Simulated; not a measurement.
# H-capped ZnSe nanowire along [110] (100 atoms): cheaper and dearer calculations compared, part 2 of 3

One fixed geometry of H-capped ZnSe nanowire along [110] (100 atoms) is solved on a ladder of settings. A setting counts as converged where the r.m.s. difference of forces stays under 1 % of the r.m.s. force.

Kohn-Sham DFT, PBE, PAW (set soft_2, large core), plane waves.

The cell: 32 Zn, 28 Se and 40 H. Caps of real hydrogen don't mimic the fractional bonds of a polar compound. Beside vacuum, support functions can miss their usual error bounds without a warning.

So far. Step 3 (Γ point alone): Forces differ from the reference by 145 meV/Å r.m.s., 29 % of their size, far over a tolerance of 1 %; the energy by +52 meV/atom. The setting is coarser than the default on purpose.

**4. Support functions low**

The cell is solved in localised support functions.

This step: Kohn-Sham DFT, PBE, PAW (set soft_2, large core), localised support functions (low).

File input.yaml:

```yaml
crystal:
  lattice:
    - [22.12579, 0.0, 0.0]
    - [0.0, 23.55478, 0.0]
    - [0.0, 0.0, 8.01576]
  atoms:
    [... the 100 atom lines of step 2 ...]
kpoints:
  mp_grid: { grid: [1, 1, 2] }
hamiltonian:
  xc: pbe
  pseudopotentials: { kind: paw, core: large }
scf:
  occupations: { method: fermi_dirac, width: 0.05 }
  eigensolver: { kind: { support_functions: { accuracy: low } } }
  mixing: { beta: 0.2 }
  max_iter: 150
output:
  forces: true
  eigenvalues: true
```

Started as:

```
$ dft run input.yaml --threads 8 --pin off --max-ram 15872MiB --backend cpu --events-out ev --progress --plain --runs-dir out
```

Numbers of over 12 decimals in the logs are rounded to 6 here.

The program printed:

```text
Warning: scf.eigensolver.kind.support_functions: disabling space-group detection — the functions' gradient is summed over unrotated k-points, so no spatial operation reduces the k-mesh or symmetrises the density; time reversal is kept, so that k and −k are solved as one point where they differ and the mesh holds both, and exact exchange and, on two spinor components, a DFT+U term hold to it where the run has them: [...]
settings of this run that can trade accuracy for cost: scf.eigensolver.kind.support_functions; scf.eigensolver.kind.support_functions.accuracy: low [...]
[...]
Crystal: 100 atoms, lattice volume = 4177.559 Å³
Basis set: ecut = 420 eV, 81689 PW (Γ), exchange–correlation on 300×320×108 points (8 copies of the dense FFT grid, shifted against one another)
Bands: 356, of which v1, the nominal top of the filled ones, is band 296 counted from 1 (295 counted from 0)
Symmetry: 1 space group operations
k-points: 2
[...]
SCF iter   1: F=—  HF=-178982.208798 eV  |F-HF|=—  |Δ(HF+E_count)|=         —  Δρ=3.72e-2  dr2=8.22e1  ethr=1.00e-1
[...]
SCF iter  17: F=—  HF=-179037.388961 eV  |F-HF|=—  |Δ(HF+E_count)|=   1.15e-3  Δρ=3.11e-5  dr2=3.80e-5  ethr=1.32e-8  κ⁻¹=1.3e-4(r=7)
SCF iter  18: F=-179037.389938 eV  HF=-179037.389941 eV  |F-HF|=2.78e-6  |Δ(HF+E_count)|=   9.81e-4  Δρ=1.56e-5  dr2=1.26e-5  ethr=6.41e-9
SCF 1 converged in 18 iterations: F = -179037.407813 eV  dr2 = 1.26e-5
[...]
SCF converged after 18 iterations
Stability not checked: this state was not tested for a lower state beside it, because the mixer in use, unlike msr1, does not test its closes by its own steps (another_mixer; see scf.mixing.algorithm and scf.lower_state_search)
Free energy (F): -179037.407813 eV
[...]
Internal energy: -179037.231193 eV  (E = F + TS)
E sigma→0 (E₀):  -179037.319503 eV
Entropy (-TS):   -0.176620 eV (-1.766 meV/atom)
Fermi energy:    -0.897116 eV
[...]
Σ components = -179037.407813   (vs F -179037.407813, Δ=0.00e0)
--- Forces (eV/Å), atoms counted from 1 ---
  atom   1  Zn     0.18580900    -0.60007850     0.12308554
  atom   2  Se     1.04397731    -0.52005953     0.27640091
  atom   3  Zn    -0.12900988    -0.48082065    -0.29437578
  atom   4  Se    -0.00636555     0.40993116    -0.03936305
[...]
atom 100  H      0.93063695     1.35551351     0.02930775
  max |Σ_I F_I| component: 1.52e-3 eV/Å
--- Band table (eV) ---
[...]
```

Elapsed: 2 min, on 8 threads of Arm Neoverse V2, shared host; peak memory 4.9 GiB; 15 min of CPU time.

The program notes that the band table was not solved further than the SCF left it and it switched symmetry off.

Keys that differ from the reference: support_functions.accuracy = "low", scf.max_iter = 150 and scf.mixing.beta = 0.2.

Forces differ from the reference by 1.6 meV/Å r.m.s., 0.32 % of their size, within a tolerance of 1 %; the energy by -2.0 meV/atom.

**5. Dispersion D3(BJ)+ATM**

Semilocal functionals miss long-range dispersion, so a term for it is added. Such a term doesn't depend on the density, so the levels stay.

This step: Kohn-Sham DFT, PBE+D3(BJ) with three-body term, PAW (set soft_2, large core), plane waves.

File input.yaml:

```yaml
crystal:
  lattice:
    - [22.12579, 0.0, 0.0]
    - [0.0, 23.55478, 0.0]
    - [0.0, 0.0, 8.01576]
  atoms:
    [... the 100 atom lines of step 2 ...]
kpoints:
  mp_grid: { grid: [1, 1, 2] }
hamiltonian:
  xc: pbe
  pseudopotentials: { kind: paw, core: large }
  dispersion: d3bjatm
scf:
  occupations: { method: fermi_dirac, width: 0.05 }
output:
  forces: true
  populations: true
  dos:
    method: { smearing: { sigma: 0.15 } }
    de: 0.1
    projected:
      site_lists:
        H: [H]
        Se: [Se]
        Zn: [Zn]
        wire: [0, 1, 2, 3, 4, 5, 6, 7, 8, 9, 10, 11, 12, 13, 14, 15, 16, 17, 18, 19, 20, 21, 22, 23, 24, 25, 26, 27, 28, 29, 30, 31, 32, 33, 34, 35, 36, 37, 38, 39, 40, 41, 42, 43, 44, 45, 46, 47, 48, 49, 50, 51, 52, 53, 54, 55, 56, 57, 58, 59]
        hydrogen: [60, 61, 62, 63, 64, 65, 66, 67, 68, 69, 70, 71, 72, 73, 74, 75, 76, 77, 78, 79, 80, 81, 82, 83, 84, 85, 86, 87, 88, 89, 90, 91, 92, 93, 94, 95, 96, 97, 98, 99]
  eigenvalues: true
```

The program printed:

```text
[...]
Crystal: 100 atoms, lattice volume = 4177.559 Å³
Basis set: ecut = 420 eV, 81689 PW (Γ), exchange–correlation on 300×320×108 points (8 copies of the dense FFT grid, shifted against one another)
Bands: 396, of which v1, the nominal top of the filled ones, is band 296 counted from 1 (295 counted from 0)
Symmetry: 1 space group operations
[...]
k-points: 2
[...]
SCF iter   1: F=—  HF=-179072.665744 eV  |F-HF|=—  |Δ(HF+E_count)|=         —  Δρ=3.45e-2  dr2=7.02e1  ethr=3.10e-3  ⟨swp⟩=8.5  Hψ=4497  notcnv=0  defer=129
[...]
SCF iter  26: F=—  HF=-179051.867780 eV  |F-HF|=—  |Δ(HF+E_count)|=   8.86e-8  Δρ=1.25e-6  dr2=1.62e-7  ethr=6.83e-11  ⟨swp⟩=2.0  Hψ=1150  notcnv=0  defer=180
SCF iter  27: F=-179051.867781 eV  HF=-179051.867780 eV  |F-HF|=6.83e-8  |Δ(HF+E_count)|=   1.23e-7  Δρ=9.31e-7  dr2=5.59e-8  ethr=1.69e-11  ⟨swp⟩=24.5  Hψ=6386  notcnv=0
SCF 1 converged in 27 iterations: F = -179051.867781 eV  dr2 = 5.59e-8
[...]
SCF converged after 27 iterations
Free energy (F): -179051.867781 eV
[...]
Internal energy: -179051.691172 eV  (E = F + TS)
E sigma→0 (E₀):  -179051.779476 eV
Entropy (-TS):   -0.176609 eV (-1.766 meV/atom)
Fermi energy:    -0.896554 eV
[...]
Σ components = -179051.867781   (vs F -179051.867781, Δ=0.00e0)
--- Forces (eV/Å), atoms counted from 1 ---
  atom   1  Zn     0.24048855    -0.54517932     0.12328267
  atom   2  Se     1.08497522    -0.43261243     0.27607323
  atom   3  Zn    -0.07448691    -0.42594626    -0.29423066
  atom   4  Se     0.03413832     0.49714735    -0.03981318
[...]
atom 100  H      0.91938503     1.34686064     0.02962467
  max |Σ_I F_I| component: 1.87e-4 eV/Å
--- Band table (eV) ---
[...]
--- Löwdin populations: 100 sites ---
  site symbol       q [e]
     0     Zn     10.7535
     1     Se      6.6095
     2     Zn     10.7565
[...]
99      H      0.8224
  spilling = 0.012866 (of n_electrons = 592.000000)
```

Wall time 2.6 min (8 threads); peak memory 9.2 GiB; 19 min of CPU time.

Forces differ from the reference by 31 meV/Å r.m.s., 6.2 % of their size.

**6. Accuracy high**

The program's preset is set to high. The cutoff stays at 420 eV, so this doesn't test the plane-wave basis.

This step: Kohn-Sham DFT, PBE, PAW (set soft_2, large core), plane waves.

Edit input.yaml of step 5 so:

```diff
@@ -12,3 +12,2 @@
   pseudopotentials: { kind: paw, core: large }
-  dispersion: d3bjatm
 scf:
@@ -17,3 +16,3 @@
   forces: true
-  populations: true
+  populations: intrinsic
   dos:
@@ -29 +28,2 @@
   eigenvalues: true
+accuracy: high
```

The program printed:

```text
[...]
Crystal: 100 atoms, lattice volume = 4177.559 Å³
Basis set: ecut = 420 eV, 81689 PW (Γ), exchange–correlation on 360×360×128 points (8 copies of the dense FFT grid, shifted against one another)
Bands: 396, of which v1, the nominal top of the filled ones, is band 296 counted from 1 (295 counted from 0)
Symmetry: 1 space group operations
[...]
k-points: 2
[...]
SCF iter   1: F=—  HF=-179058.001744 eV  |F-HF|=—  |Δ(HF+E_count)|=         —  Δρ=3.45e-2  dr2=7.02e1  ethr=3.10e-3  ⟨swp⟩=8.5  Hψ=4497  notcnv=0  defer=129
[...]
SCF iter  27: F=—  HF=-179037.203810 eV  |F-HF|=—  |Δ(HF+E_count)|=   5.14e-8  Δρ=1.24e-6  dr2=1.08e-7  ethr=1.69e-11  ⟨swp⟩=24.0  Hψ=6430  notcnv=0
SCF iter  28: F=-179037.203810 eV  HF=-179037.203810 eV  |F-HF|=6.88e-8  |Δ(HF+E_count)|=   3.08e-8  Δρ=7.67e-7  dr2=3.96e-8  ethr=1.69e-11  ⟨swp⟩=5.0  Hψ=2540  notcnv=0
SCF 1 converged in 28 iterations: F = -179037.203810 eV  dr2 = 3.96e-8
[...]
SCF converged after 28 iterations
Free energy (F): -179037.203810 eV
[...]
Internal energy: -179037.027203 eV  (E = F + TS)
E sigma→0 (E₀):  -179037.115507 eV
Entropy (-TS):   -0.176607 eV (-1.766 meV/atom)
Fermi energy:    -0.896558 eV
[...]
Σ components = -179037.203810   (vs F -179037.203810, Δ=0.00e0)
--- Forces (eV/Å), atoms counted from 1 ---
  atom   1  Zn     0.18818672    -0.59914645     0.12311745
  atom   2  Se     1.04198930    -0.51693051     0.27619903
  atom   3  Zn    -0.12727625    -0.47913179    -0.29423226
  atom   4  Se    -0.00879197     0.41342654    -0.03965294
[...]
atom 100  H      0.93369918     1.35944310     0.02936492
  max |Σ_I F_I| component: 1.09e-4 eV/Å
--- Band table (eV) ---
[...]
--- intrinsic populations: 100 sites ---
  site symbol       q [e]
     0     Zn     10.7889
     1     Se      6.7467
     2     Zn     10.7917
[...]
99      H      0.8538
  spilling = 0.000000 (of n_electrons = 592.000000)
```

It took 2.7 min on 8 threads; peak memory 9.5 GiB; 20 min of CPU time.

Forces differ from the reference by 0.006 meV/Å r.m.s., 0.0011 % of their size, well within a tolerance of 1 %.

**7. Small-core PAW**

Another set of potentials is tried, to see how much of the result hangs on them. The valence count goes from 592 to 872 electrons, so the frozen core changes too.

This step: Kohn-Sham DFT, PBE, PAW (set soft_2), plane waves.

Edit input.yaml of step 6 so:

```diff
@@ -11,3 +11,3 @@
   xc: pbe
-  pseudopotentials: { kind: paw, core: large }
+  pseudopotentials: { kind: paw }
 scf:
@@ -18,3 +18,3 @@
   dos:
-    method: { smearing: { sigma: 0.15 } }
+    method: { smearing: { sigma: 0.08 } }
     de: 0.1
@@ -28,2 +28 @@
   eigenvalues: true
-accuracy: high
```

The program printed:

```text
[...]
Crystal: 100 atoms, lattice volume = 4177.559 Å³
Basis set: ecut = 420 eV, 81689 PW (Γ), exchange–correlation on 300×320×108 points (8 copies of the dense FFT grid, shifted against one another)
Bands: 536, of which v1, the nominal top of the filled ones, is band 436 counted from 1 (435 counted from 0)
Symmetry: 1 space group operations
[...]
k-points: 2
[...]
SCF iter   1: F=—  HF=-259981.848936 eV  |F-HF|=—  |Δ(HF+E_count)|=         —  Δρ=3.70e-3  dr2=5.28e0  ethr=1.77e-3  ⟨swp⟩=7.0  Hψ=4342  notcnv=0  defer=133
[...]
SCF iter  20: F=—  HF=-259981.463533 eV  |F-HF|=—  |Δ(HF+E_count)|=   3.52e-7  Δρ=1.77e-6  dr2=2.07e-7  ethr=4.03e-11  ⟨swp⟩=2.0  Hψ=1429  notcnv=0  defer=180
SCF iter  21: F=-259981.463533 eV  HF=-259981.463533 eV  |F-HF|=8.60e-8  |Δ(HF+E_count)|=   8.44e-8  Δρ=1.12e-6  dr2=8.28e-8  ethr=1.15e-11  ⟨swp⟩=17.5  Hψ=6576  notcnv=0
SCF 1 converged in 21 iterations: F = -259981.463533 eV  dr2 = 8.28e-8
[...]
SCF converged after 21 iterations
Free energy (F): -259981.463533 eV
[...]
Internal energy: -259981.287028 eV  (E = F + TS)
E sigma→0 (E₀):  -259981.375280 eV
Entropy (-TS):   -0.176505 eV (-1.765 meV/atom)
Fermi energy:    -0.521452 eV
[...]
Σ components = -259981.463533   (vs F -259981.463533, Δ=0.00e0)
--- Forces (eV/Å), atoms counted from 1 ---
  atom   1  Zn     0.19045326    -0.59969958     0.12288994
  atom   2  Se     1.04256577    -0.51769450     0.27617996
  atom   3  Zn    -0.12460716    -0.47968150    -0.29366345
  atom   4  Se    -0.00710550     0.41119393    -0.03962994
[...]
atom 100  H      0.92830602     1.35220715     0.02915939
  max |Σ_I F_I| component: 1.62e-4 eV/Å
--- Band table (eV) ---
[...]
--- intrinsic populations: 100 sites ---
  site symbol       q [e]
     0     Zn     10.7975
     1     Se     16.7157
     2     Zn     10.8006
[...]
99      H      0.8775
  spilling = -0.000000 (of n_electrons = 872.000000)
```

The job ended after 3.2 min (8 threads; peak memory 11 GiB; 25 min of CPU time).

Forces differ from the reference by 1.6 meV/Å r.m.s., 0.32 % of their size.

**8. The ladder side by side**

Each row is set against the plane-wave reference (Kohn-Sham DFT, PBE, PAW (set soft_2, large core), plane waves; r.m.s. force component 0.503 eV/Å). Energies are set beside the reference only for runs with its functional, potentials and electron count. Times are for 8 threads of Arm Neoverse V2, shared host. The reference's time includes the DOS, ELF and grids, which some other runs skip.

| run | Δ force, r.m.s. (meV/Å) | share of r.m.s. force (%) | Δ energy (meV/atom) | cycles | time | host memory (GiB) |
| --- | --- | --- | --- | --- | --- | --- |
| reference | - | - | - | 27 | 2.7 min | 9.2 |
| Γ point alone | 145 | 28.9 | 52.1 | 27 | 69 s | 4.7 |
| support functions low | 1.61 | 0.320 | -2.04 | 18 | 2 min | 4.9 |
| dispersion D3(BJ)+ATM | 31.3 | 6.23 | - | 27 | 2.6 min | 9.2 |
| accuracy high | 0.006 | 0.0011 | 0 | 28 | 2.7 min | 9.5 |
| small-core PAW | 1.61 | 0.320 | - | 21 | 3.2 min | 11 |

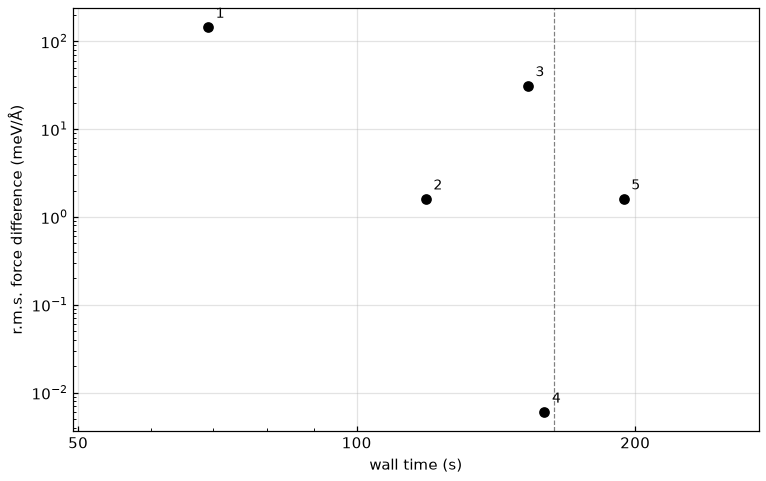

Force difference from the reference against wall time; the dashed line marks the reference's time. Points: 1 Γ point alone; 2 support functions low; 3 dispersion D3(BJ)+ATM; 4 accuracy high; 5 small-core PAW.

**9. The reference in detail**

The comparisons rest on this run, so its electronic structure is set out here.

Length of the force by element:

| element | coordination | atoms | mean length of the force (eV/Å) | spread | least | most |
| --- | --- | --- | --- | --- | --- | --- |
| H | all | 40 | 0.886 | 0.512 | 0.126 | 1.95 |
| Se | all | 28 | 0.699 | 0.428 | 0.260 | 2.34 |
| Zn | all | 32 | 0.601 | 0.333 | 0.196 | 1.39 |

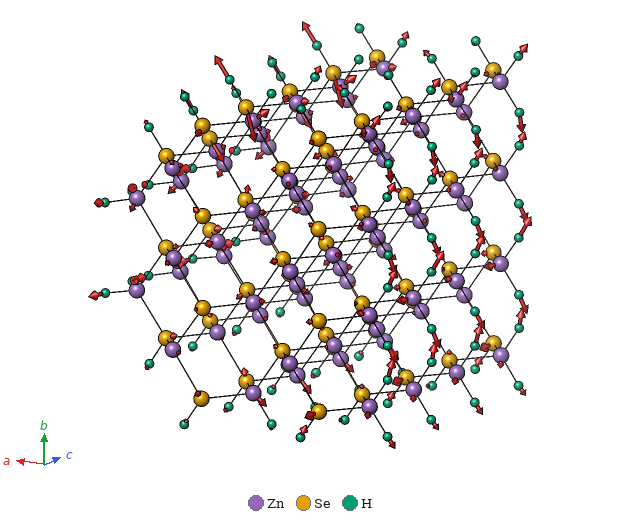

Forces as arrows; the longest in the cell is 2.34 eV/Å. 1×1×2 cells are drawn. Some periodic images of atoms are drawn too.

Löwdin charges by element (they lack the spilled electrons, 0.076 e an atom on average):

```
element  coordination  atoms  mean charge (e)  spread   least    most
      H           all     40           -0.197   0.251  -0.524   0.185
     Se           all     28           -0.865   0.228   -1.08  -0.592
     Zn           all     32             1.24  0.0166    1.20    1.26
```

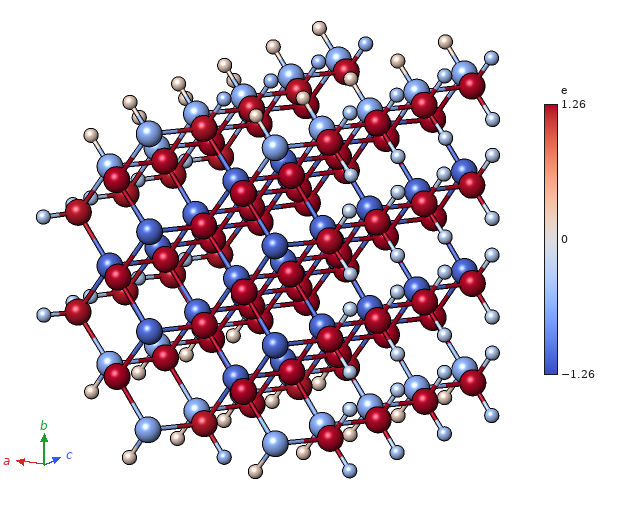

Atoms coloured by Löwdin charge. 1×1×2 cells are drawn. Some periodic images of atoms are drawn too.

By region:

| region | atoms | mean length of the force (eV/Å) |
| --- | --- | --- |
| wire | 60 | 0.646 |
| hydrogen | 40 | 0.886 |

Density of states as counts of states in windows of 1 eV (from the Fermi level), total and the larger projections:

```
from (eV)  to (eV)  total   wire   Zn d  Se p  H s  hydrogen  Zn s
      -16      -15    8.4    7.1    0.1   0.1  1.2       1.2   0.7
      -15      -14   14.6   12.7    0.2   0.1  1.8       1.8   1.1
      -14      -13   27.7   27.1    0.8   0.1  0.4       0.4   2.6
      -13      -12    5.4    5.3    0.2   0.0  0.0       0.0   0.3
      -12       -9    0.0    0.0    0.0   0.0  0.0       0.0   0.0
       -9       -8   30.8   30.0   27.1   2.7  0.6       0.6   0.2
       -8       -7  168.9  162.4  147.4  12.4  6.0       6.0   2.3
       -7       -6  146.8  141.9  124.9  12.2  4.4       4.4   4.0
       -6       -5   36.8   32.4    6.1  17.1  3.9       3.9   7.8
       -5       -4   21.2   17.6    2.6  10.9  3.0       3.0   2.8
       -4       -3   44.0   36.9    3.6  31.4  5.7       5.7   1.2
       -3       -2   46.3   39.4    3.2  35.1  5.2       5.2   0.8
       -2       -1   31.3   20.7    2.0  17.5  9.3       9.3   1.1
       -1        0   10.7    2.9    0.5   1.5  6.8       6.8   0.8
        0        1    5.7    0.8    0.2   0.2  4.2       4.2   0.3
        1        2   11.8    5.5    0.1   1.8  3.8       3.8   2.5
        2        3   33.6   15.3    0.1   6.2  5.4       5.4   7.3
        3        4   43.0   15.0    0.1   6.4  4.5       4.5   7.6
        4        5   46.0    8.2    0.1   3.4  2.3       2.3   4.5
```

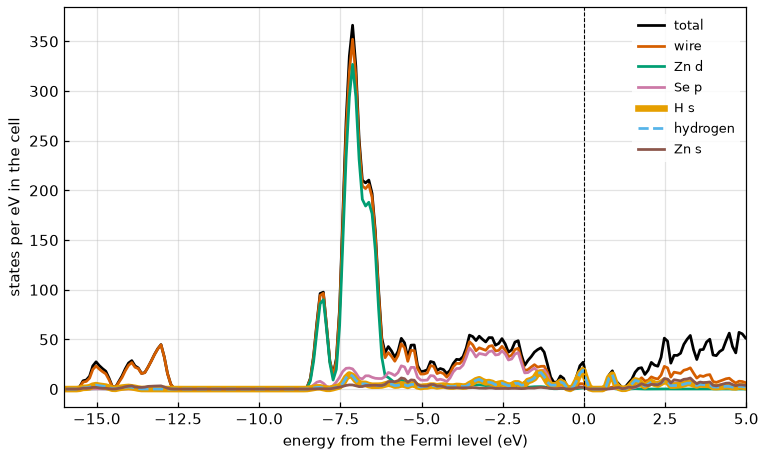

Total and projected density of states, with the broadening of the input.

The levels nearest the highest filled one (over half full), pooled over k-points and spins:

```
level less the highest filled one (eV)  occupation
                                -0.217        1.98
                                -0.172        1.95
                                -0.088        1.76
                               -0.0666        1.66
                               -0.0619        1.63
                                     0        1.13
                                0.0182       0.946
                                0.0191       0.937
                                 0.817           0
                                 0.840           0
                                 0.862           0
                                 0.888           0
```

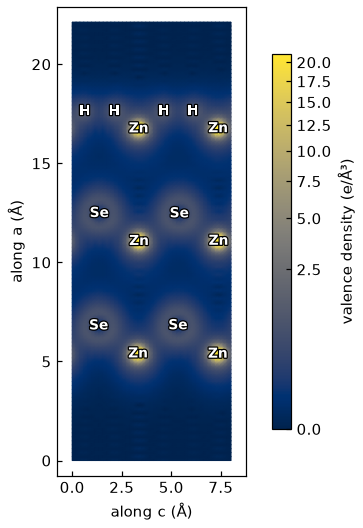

Valence density in the ca plane at fractional y = 0.414, with atoms of Zn and Se and H within 0.2 Å of it. It is the smooth field of the valence electrons, not physical close to the nuclei. The map starts off the cell's origin, so that atoms lie inside it. The colour scale is stretched toward low values.

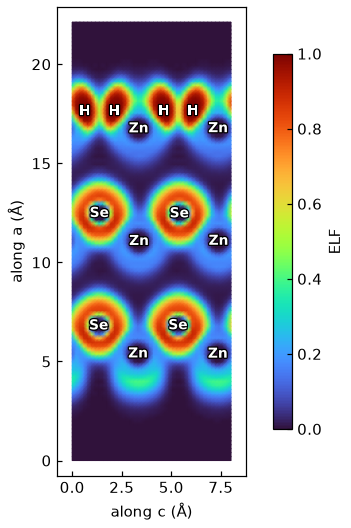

ELF in the ca plane at fractional y = 0.414, with atoms of Zn and Se and H within 0.2 Å of it. It is the smooth field of the valence electrons, not physical close to the nuclei. The map starts off the cell's origin, so that atoms lie inside it.

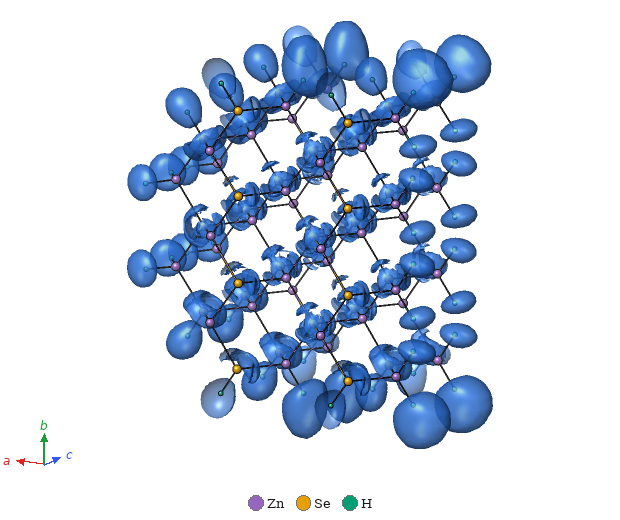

Surface of ELF = 0.85.

Mean Löwdin charges: H -0.20, Se -0.87, Zn +1.24 e (they miss 1.3 % of the electrons, so they add up to more than the cell's charge). Within 0.4 eV of the Fermi level the largest share is H s (77 % of the projected weight).

[end of part 2 of 3]

[Logs are printed without paths, hosts, clocks, repeated set-up lines and the standing remarks that a program may print on its own settings, such as how far it seeks lower states.]

[Hosts, paths, dates, database ids (printed as entryN), source tags and the programs' standing remarks are cut or masked in the printed files.]
